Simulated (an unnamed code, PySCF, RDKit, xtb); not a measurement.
# C3H7FGe: a search for the lowest isomer, part 2 of 3

Task: start from the formula C3H7FGe, draw up candidate structures, narrow them down in stages, and characterise the one that lies lowest at 298.15 K.

xtb, the unnamed code and PySCF; isolated molecules. Earlier steps stand in the parts before.

### 6 After refinement

| label | spin | r2SCAN-D4/def2-SVP (kcal/mol) | PBE-D3(BJ)/def2-SVP, relaxed (kcal/mol) | time |
| --- | --- | --- | --- | --- |
| c763b | singlet | 0.0 | 0.0 | 89 s |
| c073a | singlet | 0.3 | 1.0 | 61 s |
| c448a | singlet | 0.5 | 1.2 | 37 s |
| c448b | singlet | 1.1 | 1.3 | 98 s |

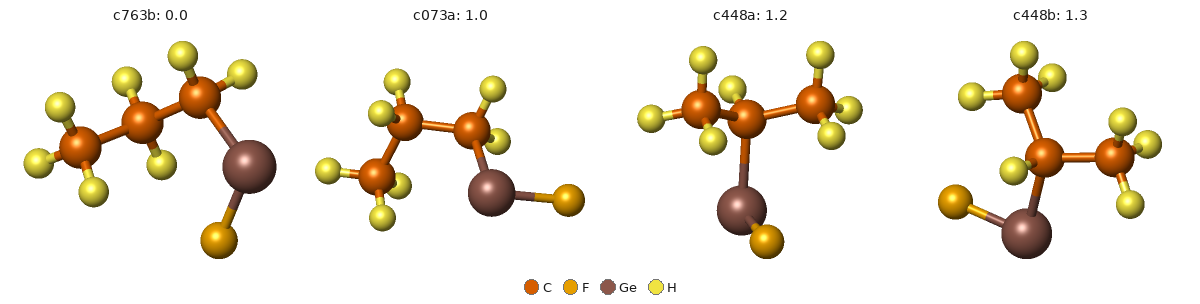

The relaxed structures, with energies at PBE-D3(BJ)/def2-SVP in kcal/mol.

### 7 Harmonic analysis of the finalists

The lowest few in one piece go on as finalists. Harmonic vibrations at PBE-D3(BJ)/def2-SVP test each finalist and give the zero-point energy and the thermal terms. The first, c763b:

Input file input.yaml:

```yaml
crystal:
  periodic: [false, false, false]
  atoms:
    - symbol: C
      position_ang: [-1.734096, -0.749492, 1.731977]
    - symbol: C
      position_ang: [-2.085156, 0.021786, 0.457284]
    - symbol: C
      position_ang: [-1.370467, 1.373346, 0.360631]
    - symbol: F
      position_ang: [0.765464, -0.352807, -0.399650]
    - symbol: Ge
      position_ang: [0.626984, 1.367828, 0.082736]
    - symbol: H
      position_ang: [-1.967507, -0.158523, 2.642963]
    - symbol: H
      position_ang: [-2.295060, -1.703371, 1.799981]
    - symbol: H
      position_ang: [-0.653573, -1.000820, 1.752029]
    - symbol: H
      position_ang: [-3.186894, 0.171586, 0.406114]
    - symbol: H
      position_ang: [-1.814104, -0.596975, -0.424066]
    - symbol: H
      position_ang: [-1.585417, 2.024633, 1.240572]
    - symbol: H
      position_ang: [-1.731382, 1.964966, -0.518532]
basis:
  gaussian: {orbitals: def2-SVP}
hamiltonian: {xc: {name: PBE}, dispersion: d3bj}
scf: {lower_state_search: off}
phonons: {}
```

Run with:

```console
dft run input.yaml --threads 2 --pin off --max-ram 4350MiB --events-out events.jsonl --progress --plain --runs-dir runs
```

Output, shortened:

```text
Warning: RAYON_NUM_THREADS=2 ignored (pool sized by the plan → 2); use --threads N
Functional definition: PBE
  name "PBE"
[...]
1379 factors; their error is unknown
[...]
mean field -62433.65142436 eV, -2294.3943707964 hartree, gradient 5.8e-6 eV, S^2 0.000000; 0 other end points of the search recorded, 0 dependent functions left out
[...]
reference -62433.65145781 eV, -2294.3943720254 hartree; 33, 33 occupied and 90, 90 virtual orbitals, 1379 factors
[...]
Atom 11 at    -1.731382     1.964966    -0.518532 Å, force     0.000289     0.000157     0.000430 eV/Å
Dipole moment:    -0.196932     0.295494     0.098672 e Å
Vibrations: 46.83 102.85 155.01 234.86 286.19 387.60 487.50 543.26 631.35 762.39 877.12 945.15 978.24 1069.23 1146.39 1162.06 1255.92 1304.47 1341.40 1349.15 1408.60 1420.02 1428.93 2911.21 2957.60 2964.74 2970.77 3014.66 3052.09 3061.20 cm⁻¹, zero-point energy 2.495602 eV
Checks for a lower state left out: stability, starts, cluster_reference, orbital_swaps, neighbouring_geometries, increment
```

Wall time 4 min (2 threads of Intel Xeon at 2.50GHz (Skylake/Cascade Lake), shared host).

### 8 Thermal terms of the finalists

At 298.15 K and 1 atm, ideal gas, rigid rotor and harmonic oscillator:

| label | SMILES | spin | point group | lowest mode (cm⁻¹) | zero-point (kcal/mol) | G − E (kcal/mol) |
| --- | --- | --- | --- | --- | --- | --- |
| c763b | CC[CH2][Ge][F] | singlet | C1 | 47 | 57.5 | 36.7 |
| c073a | CC[CH2][Ge][F] | singlet | C1 | 33 | 57.4 | 36.2 |
| c448a | C[CH](C)[Ge][F] | singlet | Cs | 10 | 57.4 | 36.1 |
| c448b | C[CH](C)[Ge][F] | singlet | C1 | 37 | 57.3 | 36.3 |

Chiral structures get −RT ln 2 for their mirror image.

### 9 The final energy

Each finalist gets a single point at CCSD(T)/def2-SVP + MP2/def2-TZVPP - MP2/def2-SVP.

c763b, CCSD(T)/def2-SVP:

Input file input.yaml:

```yaml
crystal:
  periodic: [false, false, false]
  atoms:
    - {symbol: C, position_ang: [-1.734096, -0.749492, 1.731977]}
    - {symbol: C, position_ang: [-2.085156, 0.021786, 0.457284]}
    - {symbol: C, position_ang: [-1.370467, 1.373346, 0.360631]}
    - {symbol: F, position_ang: [0.765464, -0.352807, -0.399650]}
    - {symbol: Ge, position_ang: [0.626984, 1.367828, 0.082736]}
    - {symbol: H, position_ang: [-1.967507, -0.158523, 2.642963]}
    - {symbol: H, position_ang: [-2.295060, -1.703371, 1.799981]}
    - {symbol: H, position_ang: [-0.653573, -1.000820, 1.752029]}
    - {symbol: H, position_ang: [-3.186894, 0.171586, 0.406114]}
    - {symbol: H, position_ang: [-1.814104, -0.596975, -0.424066]}
    - {symbol: H, position_ang: [-1.585417, 2.024633, 1.240572]}
    - {symbol: H, position_ang: [-1.731382, 1.964966, -0.518532]}
basis:
  gaussian:
    orbitals: def2-SVP
correlation:
  method: ccsd_t
  frozen_orbitals: {Ge: 9, H: 0, F: 1, C: 1}
```

Run with:

```console
dft run input.yaml --threads 2 --pin off --max-ram 4350MiB --events-out events.jsonl --progress --plain --runs-dir runs
```

Output, shortened:

```text
Warning: RAYON_NUM_THREADS=2 ignored (pool sized by the plan → 2); use --threads N
Functional definition: HF
  name "HF"
[...]
1251 factors; integrals over basis functions are off by at most 1.2e-3 eV
[...]
mean field -62370.42071673 eV, -2292.0706851504 hartree, gradient 9.6e-7 eV, S^2 0.000000; 0 other end points of the search recorded, 0 dependent functions left out
13 core orbitals not correlated: weight in the atoms' cores, before any rotation towards them, 1.000 or more for the frozen orbitals, at most 0.000 for the correlated occupied ones
reference -62370.42071673 eV, -2292.0706851504 hartree; 20, 20 occupied and 90, 90 virtual orbitals, 1251 factors
second order -22.60279774 eV of doubles, -0.00000000 eV of singles
cycle   1  -23.01018752 eV  change   -4.1e-1 eV  update   1.2e-1
[...]
cycle  10  -23.79239291 eV  change    7.1e-7 eV  update   1.7e-5
perturbative correction -0.66953196 eV, -0.0246048458 hartree
Total energy: -62394.88264161 eV, -2292.9696443086 hartree
```

Run time: 41 s. Hardware: 2 threads of Intel Xeon at 2.50GHz (Skylake/Cascade Lake), shared host; peak memory 0.78 GiB.

### 10 c763b at MP2/def2-TZVPP

Edit input.yaml of step 9 so:

```diff
@@ -17,5 +17,5 @@
   gaussian:
-    orbitals: def2-SVP
+    orbitals: def2-TZVPP
 correlation:
-  method: ccsd_t
+  method: mp2
   frozen_orbitals: {Ge: 9, H: 0, F: 1, C: 1}
```

Run with:

```console
dft run input.yaml --threads 2 --pin off --max-ram 4350MiB --events-out events.jsonl --progress --plain --runs-dir runs
```

Output, shortened:

```text
Warning: RAYON_NUM_THREADS=2 ignored (pool sized by the plan → 2); use --threads N
[... 2 set-up lines as earlier in the session ...]
[...]
1628 factors; integrals over basis functions are off by at most 1.2e-3 eV
[...]
mean field -62384.57986650 eV, -2292.5910243070 hartree, gradient 9.1e-6 eV, S^2 0.000000; 0 other end points of the search recorded, 0 dependent functions left out
13 core orbitals not correlated: weight in the atoms' cores, before any rotation towards them, 1.000 or more for the frozen orbitals, at most 0.000 for the correlated occupied ones
reference -62384.57986650 eV, -2292.5910243070 hartree; 20, 20 occupied and 237, 237 virtual orbitals, 1628 factors
second order -27.52676621 eV of doubles, -0.00000000 eV of singles
Total energy: -62412.10663271 eV, -2293.6026143067 hartree
```

Wall time 25 s (2 threads of Intel Xeon at 2.50GHz (Skylake/Cascade Lake), shared host); peak memory 0.77 GiB.

### 11 c073a at CCSD(T)/def2-SVP

Input file input.yaml:

```yaml
basis:
  gaussian:
    orbitals: def2-SVP
crystal:
  periodic: [false, false, false]
  atoms:
    - {symbol: C, position_ang: [-2.150952, -0.558844, 1.884604]}
    - {symbol: C, position_ang: [-2.301457, 0.213622, 0.571178]}
    - {symbol: C, position_ang: [-0.952706, 0.491946, -0.100713]}
    - {symbol: F, position_ang: [1.726635, 1.362950, 0.029801]}
    - {symbol: Ge, position_ang: [0.222512, 1.795518, 0.890210]}
    - {symbol: H, position_ang: [-3.127642, -0.746734, 2.374138]}
    - {symbol: H, position_ang: [-1.519688, -0.001282, 2.612246]}
    - {symbol: H, position_ang: [-1.661473, -1.541195, 1.717796]}
    - {symbol: H, position_ang: [-2.970797, -0.352352, -0.114104]}
    - {symbol: H, position_ang: [-2.831227, 1.173748, 0.768353]}
    - {symbol: H, position_ang: [-1.080573, 0.961233, -1.106349]}
    - {symbol: H, position_ang: [-0.368950, -0.438454, -0.281191]}
correlation:
  method: ccsd_t
  frozen_orbitals: {Ge: 9, H: 0, F: 1, C: 1}
```

Run with:

```console
dft run input.yaml --threads 2 --pin off --max-ram 4350MiB --events-out events.jsonl --progress --plain --runs-dir runs
```

Output, shortened:

```text
Warning: RAYON_NUM_THREADS=2 ignored (pool sized by the plan → 2); use --threads N
[... 2 set-up lines as earlier in the session ...]
[...]
1250 factors; integrals over basis functions are off by at most 1.1e-3 eV
[...]
mean field -62370.40362339 eV, -2292.0700569816 hartree, gradient 7.7e-7 eV, S^2 0.000000; 0 other end points of the search recorded, 0 dependent functions left out
13 core orbitals not correlated: weight in the atoms' cores, before any rotation towards them, 1.000 or more for the frozen orbitals, at most 0.000 for the correlated occupied ones
reference -62370.40362339 eV, -2292.0700569816 hartree; 20, 20 occupied and 90, 90 virtual orbitals, 1250 factors
second order -22.58624646 eV of doubles, -0.00000000 eV of singles
cycle   1  -22.99875848 eV  change   -4.1e-1 eV  update   1.2e-1
[...]
cycle  10  -23.77633829 eV  change   -4.8e-6 eV  update   1.9e-5
perturbative correction -0.66581630 eV, -0.0244682978 hartree
Total energy: -62394.84577799 eV, -2292.9682895956 hartree
```

Wall time 42 s (2 threads of Intel Xeon at 2.50GHz (Skylake/Cascade Lake), shared host); peak memory 0.77 GiB.

For c073a, c448a, c448b the log finds that unrestricted Hartree-Fock orbitals lie lower, a sign to watch the closed-shell reference there.

### 12 The ranking

Energies in kcal/mol from c073a; G adds the thermal terms to the CCSD(T)/def2-SVP + MP2/def2-TZVPP - MP2/def2-SVP energy. The columns left of the relaxed level are at the tight-binding geometries.

| label | SMILES | spin | GFN2-xTB | HF/STO-3G | r2SCAN-D4/def2-SVP | PBE-D3(BJ)/def2-SVP | HF/def2-SVP | MP2/def2-SVP | CCSD(T)/def2-SVP + MP2/def2-TZVPP - MP2/def2-SVP | G | share at equilibrium | T1 |
| --- | --- | --- | --- | --- | --- | --- | --- | --- | --- | --- | --- | --- |
| c073a | CC[CH2][Ge][F] | singlet | 0.0 | 0.0 | 0.0 | 0.0 | 0.0 | 0.0 | 0.0 | 0.0 | 46.6 % | 0.012 |
| c763b | CC[CH2][Ge][F] | singlet | 0.2 | 0.5 | -0.3 | -1.0 | -0.4 | -0.8 | -0.2 | 0.4 | 25.3 % | 0.012 |
| c448a | C[CH](C)[Ge][F] | singlet | 2.3 | 1.7 | 0.2 | 0.2 | 1.6 | 0.1 | 0.5 | 0.4 | 22.9 % | 0.012 |
| c448b | C[CH](C)[Ge][F] | singlet | 2.3 | 1.6 | 0.8 | 0.3 | 1.5 | 0.3 | 1.1 | 1.3 | 5.2 % | 0.012 |

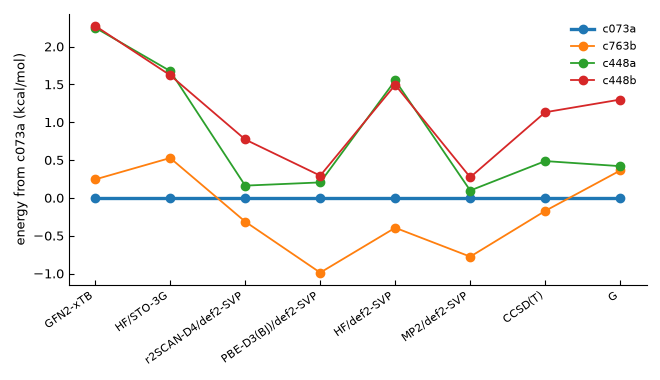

The finalists at each level, measured from c073a.

Lowest found: c073a, `CC[CH2][Ge][F]`, a singlet of point group C1. Bond lengths: C1–C2 1.531 Å, C2–C3 1.532 Å, C3–Ge5 2.016 Å, F4–Ge5 1.786 Å, C1–H6 1.109 Å, C1–H7 1.113 Å, C1–H8 1.110 Å, C2–H9 1.113 Å, C2–H10 1.114 Å, C3–H11 1.117 Å, C3–H12 1.113 Å. Some angles: C1–C2–C3 112.4°, C2–C3–Ge5 114.5°, C3–Ge5–F4 95.6°, C1–C2–H9 109.3°, C1–C2–H10 109.2°, C3–C2–H9 110.6°, C3–C2–H10 109.9°, C2–C1–H6 112.2°, C2–C1–H7 111.3°, C2–C1–H8 111.2°.

```xyz
12

C    -2.1510   -0.5588    1.8846
C    -2.3015    0.2136    0.5712
C    -0.9527    0.4919   -0.1007
F     1.7266    1.3630    0.0298
Ge    0.2225    1.7955    0.8902
H    -3.1276   -0.7467    2.3741
H    -1.5197   -0.0013    2.6122
H    -1.6615   -1.5412    1.7178
H    -2.9708   -0.3524   -0.1141
H    -2.8312    1.1737    0.7684
H    -1.0806    0.9612   -1.1063
H    -0.3690   -0.4385   -0.2812
```

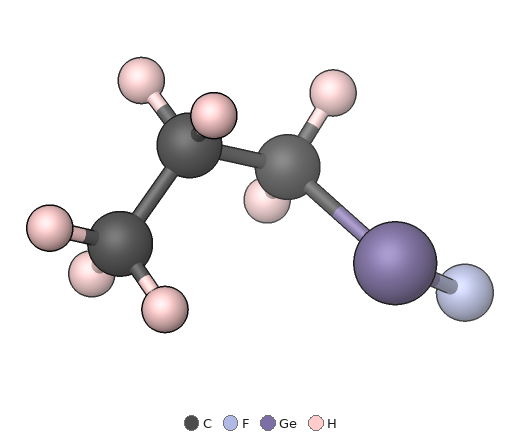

The lowest structure found, seen from a chosen angle (carbon dark grey, fluorine light blue, germanium purple, hydrogen pink).

### 13 Density, orbitals and dipole (PBE0/def2-SVPD)

Edit input.yaml of step 11 so:

```diff
@@ -2,3 +2,3 @@
   gaussian:
-    orbitals: def2-SVP
+    orbitals: def2-SVPD
 crystal:
@@ -18,4 +18,6 @@
     - {symbol: H, position_ang: [-0.368950, -0.438454, -0.281191]}
-correlation:
-  method: ccsd_t
-  frozen_orbitals: {Ge: 9, H: 0, F: 1, C: 1}
+hamiltonian:
+  xc: {name: PBE0}
+output:
+  forces: true
+  orbitals: {seedname: orbitals}
```

Run with:

```console
dft run input.yaml --threads 2 --pin off --max-ram 4350MiB --events-out events.jsonl --progress --plain --runs-dir runs
```

Output, shortened:

```text
Warning: RAYON_NUM_THREADS=2 ignored (pool sized by the plan → 2); use --threads N
Functional definition: PBE0
  name "PBE0"
[...]
1584 factors; their error is unknown
[...]
mean field -62436.14742641 eV, -2294.4860971798 hartree, gradient 2.4e-5 eV, S^2 0.000000; 0 other end points of the search recorded, 0 dependent functions left out
[...]
reference -62436.14746320 eV, -2294.4860985318 hartree; 33, 33 occupied and 144, 144 virtual orbitals, 1584 factors
[...]
Atom 7 at    -1.661473    -1.541195     1.717796 Å, force    -0.143378     0.280540     0.026172 eV/Å
Atom 8 at    -2.970797    -0.352352    -0.114104 Å, force     0.221628     0.159283     0.191281 eV/Å
Atom 9 at    -2.831227     1.173748     0.768353 Å, force     0.151860    -0.284305    -0.046976 eV/Å
Atom 10 at    -1.080573     0.961233    -1.106349 Å, force     0.008418    -0.133954     0.262420 eV/Å
Atom 11 at    -0.368950    -0.438454    -0.281191 Å, force    -0.177643     0.241037     0.070363 eV/Å
Dipole moment:    -0.515426    -0.055993     0.109821 e Å
```

Run time: 12 s. Hardware: 2 threads of Intel Xeon at 2.50GHz (Skylake/Cascade Lake), shared host; peak memory 0.52 GiB.

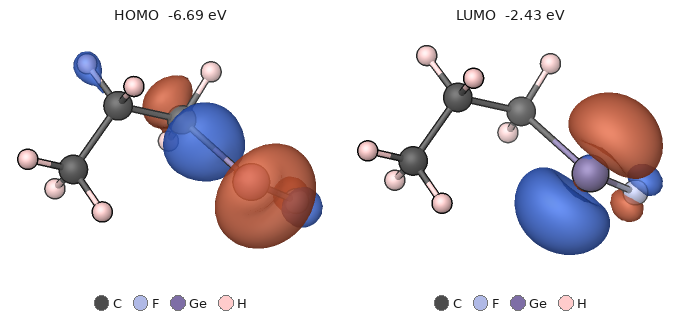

Frontier orbitals of this run, surfaces at ±0.2 Å^-3/2.

### 14 Frequencies after a tight-binding relaxation (GFN2-xTB)

Input file start.xyz:

```xyz
12
c073a
C     -2.150952    -0.558844     1.884604
C     -2.301457     0.213622     0.571178
C     -0.952706     0.491946    -0.100713
F      1.726635     1.362950     0.029801
Ge     0.222512     1.795518     0.890210
H     -3.127642    -0.746734     2.374138
H     -1.519688    -0.001282     2.612246
H     -1.661473    -1.541195     1.717796
H     -2.970797    -0.352352    -0.114104
H     -2.831227     1.173748     0.768353
H     -1.080573     0.961233    -1.106349
H     -0.368950    -0.438454    -0.281191
```

Run with:

```console
xtb start.xyz --gfn 2 --ohess tight
```

Output, shortened:

```text
[...]
         ::                     SUMMARY                     ::
         :::::::::::::::::::::::::::::::::::::::::::::::::::::
         :: total energy             -16.716814905889 Eh    ::
         :: gradient norm              0.000131350717 Eh/a0 ::
         :: HOMO-LUMO gap              2.851401163996 eV    ::
         ::.................................................::
         :: SCC energy               -16.865175351076 Eh    ::
         :: -> isotropic ES            0.002531282385 Eh    ::
         :: -> anisotropic ES          0.003905310839 Eh    ::
         :: -> anisotropic XC          0.005289554632 Eh    ::
         :: -> dispersion             -0.006767095091 Eh    ::
         :: repulsion energy           0.148360445187 Eh    ::
         :: add. restraining           0.000000000000 Eh    ::
         :: total charge              -0.000000000000 e     ::
         :::::::::::::::::::::::::::::::::::::::::::::::::::::
[...]
          | TOTAL ENERGY              -16.716814905889 Eh   |
          | TOTAL ENTHALPY            -16.616048111263 Eh   |
          | TOTAL FREE ENERGY         -16.657105248924 Eh   |
          | GRADIENT NORM               0.000131356784 Eh/α |
[...]
```

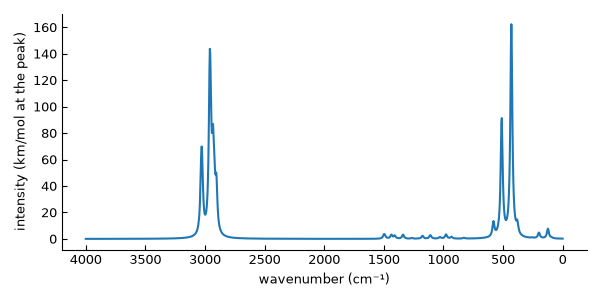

Harmonic infrared spectrum, unscaled, lines broadened by 10 cm⁻¹.

[end of part 2 of 3]
